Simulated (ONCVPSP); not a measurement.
**Run report: As, pseudopotential generation**

- system: arsenic (As, Z = 33), core [Ar], reference valence 3d10 4s2 4p3, valence charge 15.
- method: ONCV potential, PBE, scalar-relativistic, made with ONCVPSP 4.0.1

### Log (extracts)
```
ONCVPSP  (Optimized Norm-Conservinng Vanderbilt PSeudopotential)
scalar-relativistic version 4.0.1

#   n    l    f        energy (Ha)
    1    0    2.00    -4.3068475E+02
    2    0    2.00    -5.4637418E+01
    2    1    6.00    -4.7908348E+01
    3    0    2.00    -6.9936029E+00
    3    1    6.00    -4.9125576E+00
    3    2   10.00    -1.4936966E+00
    4    0    2.00    -5.3265325E-01
    4    1    3.00    -1.9091332E-01

Reference configufation results
  iterations    23
  all-electron total energy (Ha)   -2.26080651D+03

Begin loop to  construct optimized pseudo wave functions
and semi-local pseudopoentials for all angular momenta

   Wellstate for l =  0  n =  5
     eigenvalue =   1.5673
     asymptotic potential =   2.0673
     half-point radius =  2.5517

   Wellstate for l =  0  n =  6
     eigenvalue =   3.6673
     asymptotic potential =   4.1673
     half-point radius =  2.8282

Calculating optimized projector #   1

 for l=   0

    Fraction of norm inside rc  0.200978
    Optimizing pswf for qcut=   5.10 a_B^-1,  ecut=  12.99 Ha
    Residual kinetic energy error=  1.24D-03 Ha

    Energy error per electron        Cutoff
         Ha          eV             Ha
         0.01000     0.27211        6.72
         0.00100     0.02721       22.72
         0.00010     0.00272       64.14
         0.00001     0.00027       92.12

Calculating optimized projector #   2

 for l=   0

    Fraction of norm inside rc  0.145423
    Optimizing pswf for qcut=   5.10 a_B^-1,  ecut=  12.99 Ha
    Residual kinetic energy error=  2.83D-03 Ha

    Energy error per electron        Cutoff
         Ha          eV             Ha
         0.01000     0.27211       10.73
         0.00100     0.02721       15.38
         0.00010     0.00272       79.94
         0.00001     0.00027       99.41

Calculating optimized projector #   3

 for l=   0

    Fraction of norm inside rc  0.087896
    Optimizing pswf for qcut=   5.10 a_B^-1,  ecut=  12.99 Ha
    Residual kinetic energy error=  1.22D-02 Ha

    Energy error per electron        Cutoff
         Ha          eV             Ha
         0.01000     0.27211       13.36
         0.00100     0.02721       18.93
         0.00010     0.00272       87.86
         0.00001     0.00027      129.56

   Wellstate for l =  1  n =  6
     eigenvalue =   2.5091
     asymptotic potential =   3.0091
     half-point radius =  3.7080

Calculating optimized projector #   1

 for l=   1

    Fraction of norm inside rc  0.391883
    Optimizing pswf for qcut=   3.91 a_B^-1,  ecut=   7.64 Ha
    Residual kinetic energy error=  3.89D-04 Ha

    Energy error per electron        Cutoff
         Ha          eV             Ha
         0.01000     0.27211        2.29
         0.00100     0.02721        5.15
         0.00010     0.00272       19.09
         0.00001     0.00027       32.00

Calculating optimized projector #   2

 for l=   1

    Fraction of norm inside rc  0.146365
    Optimizing pswf for qcut=   3.91 a_B^-1,  ecut=   7.64 Ha
    Residual kinetic energy error=  8.62D-03 Ha

    Energy error per electron        Cutoff
         Ha          eV             Ha
         0.01000     0.27211        7.19
         0.00100     0.02721       15.28
         0.00010     0.00272       37.32
         0.00001     0.00027       44.27

Calculating optimized projector #   1

 for l=   2

    Fraction of norm inside rc  0.919360
    Optimizing pswf for qcut=  10.79 a_B^-1,  ecut=  58.26 Ha
    Residual kinetic energy error=  1.64D-03 Ha

    Energy error per electron        Cutoff
         Ha          eV             Ha
         0.01000     0.27211       51.65
         0.00100     0.02721       72.08
         0.00010     0.00272      163.54
         0.00001     0.00027      225.24

   Wellstate for l =  3  n =  4
     eigenvalue =   0.0500
     asymptotic potential =   0.5500
     half-point radius = 50.8499

   Wellstate for l =  3  n =  5
     eigenvalue =   0.6500
     asymptotic potential =   1.1500
     half-point radius =  8.7270

   Wellstate for l =  3  n =  6
     eigenvalue =   1.2500
     asymptotic potential =   1.7500
     half-point radius =  7.4652

Calculating optimized projector #   1

 for l=   3

    Fraction of norm inside rc  0.000001
    Optimizing pswf for qcut=   7.21 a_B^-1,  ecut=  26.00 Ha
    Residual kinetic energy error=  1.08D-08 Ha

    Energy error per electron        Cutoff
         Ha          eV             Ha
         0.01000     0.27211        0.01
         0.00100     0.02721        0.07
         0.00010     0.00272        0.23
         0.00001     0.00027        0.49

Calculating optimized projector #   2

 for l=   3

    Fraction of norm inside rc  0.007919
    Optimizing pswf for qcut=   7.21 a_B^-1,  ecut=  26.00 Ha
    Residual kinetic energy error=  3.52D-07 Ha

    Energy error per electron        Cutoff
         Ha          eV             Ha
         0.01000     0.27211        2.57
         0.00100     0.02721        7.01
         0.00010     0.00272       13.95
         0.00001     0.00027       19.76

Calculating optimized projector #   3

 for l=   3

    Fraction of norm inside rc  0.033271
    Optimizing pswf for qcut=   7.21 a_B^-1,  ecut=  26.00 Ha
    Residual kinetic energy error=  3.93D-06 Ha

    Energy error per electron        Cutoff
         Ha          eV             Ha
         0.01000     0.27211        6.07
         0.00100     0.02721       13.13
         0.00010     0.00272       19.55
         0.00001     0.00027       24.41

Construct Vanderbilt / Kleinmman-Bylander projectors

B matrix Hermiticity error, ll=   0
   1   2    1.6715E-04
   1   3   -3.0702E-04
   2   3    1.5318E-04

  Orthonormal projector coefficients  4.4641E+01 -1.3210E+01  4.4956E+00

B matrix Hermiticity error, ll=   1
   1   2   -1.3534E-04

  Orthonormal projector coefficients  5.4233E+00  7.5346E-01

B matrix Hermiticity error, ll=   3
   1   2    3.3229E-09
   1   3   -1.6044E-08
   2   3    1.1740E-06

  Orthonormal projector coefficients  8.7978E+01 -2.3866E+00 -7.0660E-01

Model core correction analysis
  based on d2Exc/dn_idn_j

d2excae - all-electron derivatives

   -3.593891D-02   -5.796840D-03   -2.811461D-03
   -5.796507D-03   -3.124703D-02   -2.436467D-02
   -2.811369D-03   -2.436428D-02   -2.496708D-02

d2excps - pseudofunction derivatives with no core correction

   -5.319660D-02   -6.358707D-03   -3.021010D-03
   -6.358284D-03   -3.217338D-02   -2.460969D-02
   -3.020956D-03   -2.460961D-02   -2.494386D-02

rms 2nd derivative error    5.768940E-03

amplitude prefactor, scale prefactor
    0.3108    2.3654

d2excps - pseudofunction derivatives with core correction

   -4.698408D-02   -5.836035D-03   -2.808811D-03
   -5.835643D-03   -3.158981D-02   -2.440968D-02
   -2.808731D-03   -2.440927D-02   -2.488837D-02

rms 2nd derivative error    3.683698E-03

Pseudoatom total energy -104.671613

Diagnostic tests using Vanderbilt-Kleinman-Bylander pseudopotentials
  1 or more projectors used as specified by nproj input data

   l    rcore       rmatch      e in        delta e   norm test  slope test

   0   1.3558365   1.3970026  -0.5326533   0.0000025   1.0000477   1.0000194
run_diag: lschvkbbe ERROR   2   1   0  60  1.56734675E+00  1.36061208E+00
   0   1.3558365   1.3970026   1.5673468  -0.2067347   0.1338759   0.1619033
run_diag: lschvkbbe ERROR   3   1   0  60  3.66734676E+00  3.25061208E+00
   0   1.3558365   1.3970026   3.6673468  -0.4167347   0.2093603   0.3107562

   1   2.1108525   2.1749426  -0.1909133  -0.0000006   1.0000200   1.0000347
   1   2.1108525   2.1749426   2.5090867   0.0000315   1.0001989   1.0001989

   2   1.2029503   1.2394745  -1.4936966  -0.0000074   0.9999889   1.0000126

   3   1.7018865   1.7535594   0.0500000  -0.0000553   1.0000294   1.0000294
   3   1.7018865   1.7535594   0.6500000  -0.0000420   1.0000426   1.0000426
   3   1.7018865   1.7535594   1.2500000  -0.0000266   1.0000616   1.0000616

 Testing for bound ghosts
   n   l    E NL Schr. Eq   E Basis Diag.   E Cutoff

       0                       -7.074209    141.25  WARNING - GHOST(-)
   1   0       -0.532651       -0.509446    141.25

   2   1       -0.190914       -0.185784     49.61

   3   2       -1.493704       -1.493527    179.16

 Testing for highly-localized positive-energy ghosts
       l    <radius>/rc     E Basis Diag.   E Cutoff

       0        0.394144      136.679482    141.25  WARNING - GHOST(+)

       3        0.298295      187.328706    168.70  WARNING - GHOST(+)

Test configuration 0

   n   l     f        eae           eps        diff
   1   0  2.0000 -430.68474654
   2   0  2.0000  -54.63741766
   2   1  6.0000  -47.90834793
   3   0  2.0000   -6.99360286
   3   1  6.0000   -4.91255763
   3   2 10.0000   -1.49369658   -1.49370394   -7.37D-06
   4   0  2.0000   -0.53265325   -0.53265076    2.49D-06
   4   1  3.0000   -0.19091332   -0.19091394   -6.22D-07

    Total energies and differences
      AE_ref= -2.26080651D+03  AE_tst= -2.26080651D+03  dif=  0.00D+00
      PS_ref= -1.04671613D+02  PS_tst= -1.04671613D+02  dif= -1.50D-11
      PSP excitation error=  1.50D-11

Test configuration 1

   n   l     f        eae           eps        diff
   1   0  2.0000 -431.04793338
   2   0  2.0000  -54.99773572
   2   1  6.0000  -48.26903610
   3   0  2.0000   -7.35274464
   3   1  6.0000   -5.27167127
   3   2 10.0000   -1.85213267   -1.85115370    9.79D-04
   4   0  2.0000   -0.85830378   -0.85834457   -4.08D-05
   4   1  2.0000   -0.49022998   -0.49028569   -5.57D-05

    Total energies and differences
      AE_ref= -2.26080651D+03  AE_tst= -2.26047028D+03  dif=  3.36D-01
      PS_ref= -1.04671613D+02  PS_tst= -1.04335317D+02  dif=  3.36D-01
      PSP excitation error= -6.78D-05

Test configuration 2

   n   l     f        eae           eps        diff
   1   0  2.0000 -431.48242963
   2   0  2.0000  -55.42607330
   2   1  6.0000  -48.69813149
   3   0  2.0000   -7.77848885
   3   1  6.0000   -5.69728781
   3   2 10.0000   -2.27619489   -2.27367001    2.52D-03
   4   0  2.0000   -1.22918273   -1.22941017   -2.27D-04
   4   1  1.0000   -0.83306953   -0.83335082   -2.81D-04

    Total energies and differences
      AE_ref= -2.26080651D+03  AE_tst= -2.25981179D+03  dif=  9.95D-01
      PS_ref= -1.04671613D+02  PS_tst= -1.03676586D+02  dif=  9.95D-01
      PSP excitation error= -3.11D-04

Test configuration 3

   n   l     f        eae           eps        diff
   1   0  2.0000 -431.97662462
   2   0  2.0000  -55.91023323
   2   1  6.0000  -49.18349980
   3   0  2.0000   -8.25834629
   3   1  6.0000   -6.17686237
   3   2 10.0000   -2.75313011   -2.74883556    4.29D-03
   4   0  2.0000   -1.63281311   -1.63352303   -7.10D-04

    Total energies and differences
      AE_ref= -2.26080651D+03  AE_tst= -2.25879371D+03  dif=  2.01D+00
      PS_ref= -1.04671613D+02  PS_tst= -1.02657823D+02  dif=  2.01D+00
      PSP excitation error= -9.92D-04

Test configuration 4

   n   l     f        eae           eps        diff
   1   0  2.0000 -430.85633813
   2   0  2.0000  -54.80794436
   2   1  6.0000  -48.07901569
   3   0  2.0000   -7.16369622
   3   1  6.0000   -5.08264641
   3   2 10.0000   -1.66354322   -1.66313957    4.04D-04
   4   0  2.0000   -0.68870543   -0.68871366   -8.24D-06
   4   1  2.5000   -0.33413895   -0.33415405   -1.51D-05

    Total energies and differences
      AE_ref= -2.26080651D+03  AE_tst= -2.26067586D+03  dif=  1.31D-01
      PS_ref= -1.04671613D+02  PS_tst= -1.04540940D+02  dif=  1.31D-01
      PSP excitation error= -2.19D-05
```

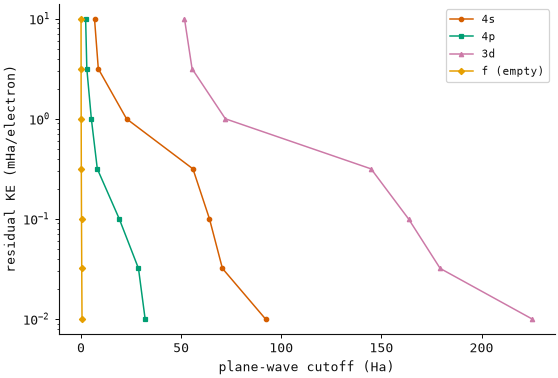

**Figure 1.** Residual kinetic energy of the pseudo-waves (the first of each channel, and further valence shells) beyond the plane-wave cutoff, as the generator prints it.

- Hardest wave at 1 mHa per electron: 3d, with rc = 1.20 bohr and qcut = 10.8 1/bohr. The optimisation minimises, but can't always remove, the kinetic energy above qcut²/2 = 58.3 Ha, and a larger rc would as a rule soften the wave at some cost in transferability.
- Cutoffs for the occupied states: 72 Ha for 1 mHa and 164 Ha for 0.1 mHa per electron. The first is set by 3d.
- Cutoffs for 1 mHa per electron: 3d: 72 Ha; 4s: 23 Ha; 4p: 5.1 Ha; f (empty): 0.1 Ha. The potential isn't sound: its ghost test gives GHOST(-) flagged for s at -192.5 eV; no localised positive-energy state flagged (flags above 300 eV left out).

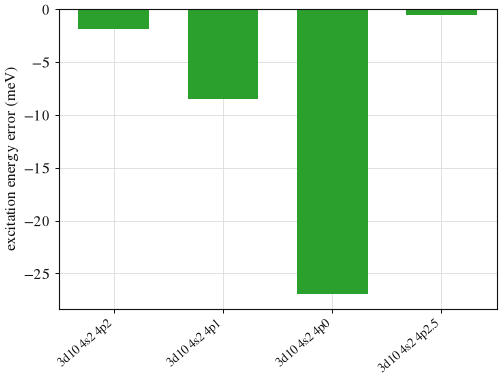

**Figure 2.** Errors, all-electron minus pseudo, of the energies of valence configurations relative to the unpolarised reference 3d10 4s2 4p3.

- Worst configuration: 3d10 4s2 4p0 (charge +3): the error is -27 meV on an all-electron energy of +54.77 eV relative to the reference, or 0.049 %.
- Errors in meV: 3d10 4s2 4p2: -1.8; 3d10 4s2 4p1: -8.5; 3d10 4s2 4p0: -27; 3d10 4s2 4p2.5: -0.6.

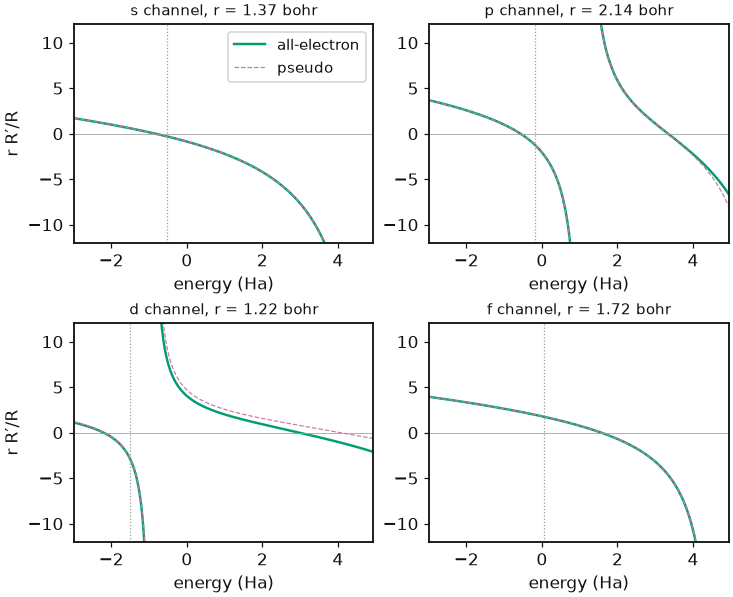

**Figure 3.** Logarithmic derivatives r R′/R at the test radius against energy, all-electron atom (solid) and pseudo-atom (dashed). Here R(r) is the radial function. The dotted line marks the reference energy of the channel.

- Zeros of the logarithmic derivative: s: all-electron -0.8 Ha, pseudo -0.8 Ha; p: all-electron -0.6 and 3.3 Ha, pseudo -0.6 and 3.3 Ha; d: all-electron -2.2 and 3.0 Ha, pseudo -2.2 and 4.1 Ha; f: all-electron 1.6 Ha, pseudo 1.6 Ha.
- Ghost states: the plot shows none: pseudo and all-electron curves have the same branches in all channels drawn. The separate test gives: GHOST(-) flagged for s at -192.5 eV; no localised positive-energy state flagged (flags above 300 eV left out). The bound ghosts lie below the range of the plot.

### The input
```
# ATOM AND REFERENCE CONFIGURATION
# atsym  z   nc   nv     iexc    psfile
  As 33.00    5    3        4      upf
#
#   n    l    f
    1    0    2.00
    2    0    2.00
    2    1    6.00
    3    0    2.00
    3    1    6.00
    3    2   10.00
    4    0    2.00
    4    1    3.00
#
# PSEUDOPOTENTIAL AND OPTIMIZATION
# lmax
    3
#
#   l,   rc,      ep,       ncon, nbas, qcut
    0    1.35    0.00    4    7    5.10
    1    2.10    0.00    4    7    3.90
    2    1.20    0.00    4    8   10.80
    3    1.70    0.05    3    8    7.20
#
# LOCAL POTENTIAL
# lloc, lpopt,  rc(5),   dvloc0
    4    2    0.90    2.00
#
# VANDERBILT-KLEINMAN-BYLANDER PROJECTORs
# l, nproj, debl
    0    3    2.10
    1    2    2.70
    2    1    1.90
    3    3    0.60
#
# MODEL CORE CHARGE
# icmod, fcfact, rcfact
    2    0.15    0.80
#
# LOG DERIVATIVE ANALYSIS
# epsh1, epsh2, depsh
   -3.00    5.00    0.02
#
# OUTPUT GRID
# rlmax, drl
    6.00    0.01
#
# TEST CONFIGURATIONS
# ncnf
    4
# nvcnf
#   n    l    f
    3
    3    2   10.00
    4    0    2.00
    4    1    2.00
#
    3
    3    2   10.00
    4    0    2.00
    4    1    1.00
#
    3
    3    2   10.00
    4    0    2.00
    4    1    0.00
#
    3
    3    2   10.00
    4    0    2.00
    4    1    2.50
#
```

Launched with:
```bash
oncvpsp.x < As.dat > As.out
```

### Results in brief

- outcome: generated, with a ghost state
- cutoffs needed: 72 Ha and 164 Ha (the cutoffs at which the residual kinetic energy of the hardest occupied pseudo-wave falls to 1 and 0.1 mHa per electron)
- ghost test: GHOST(-) flagged for s at -192.5 eV; no localised positive-energy state flagged (flags above 300 eV left out)
- largest excitation error: -27 meV (all-electron minus pseudo) for 3d10 4s2 4p0, out of 4 test configurations
- rms error of d²Exc/dni dnj: 5.77 mHa without and 3.68 mHa with the model core
- range over which the phases arctan(r R′/R) at the test radius agree within 0.05 rad (a looser test near the poles than one of phase shifts): s: over the whole range computed; p: over the whole range computed; d: up to about 0.4 Ha; f: over the whole range computed
- hardware: 1 CPU thread, shared host
- wall time: 6.1 s

### Remarks

The potential has a bound ghost state, so it can't be used as it stands.
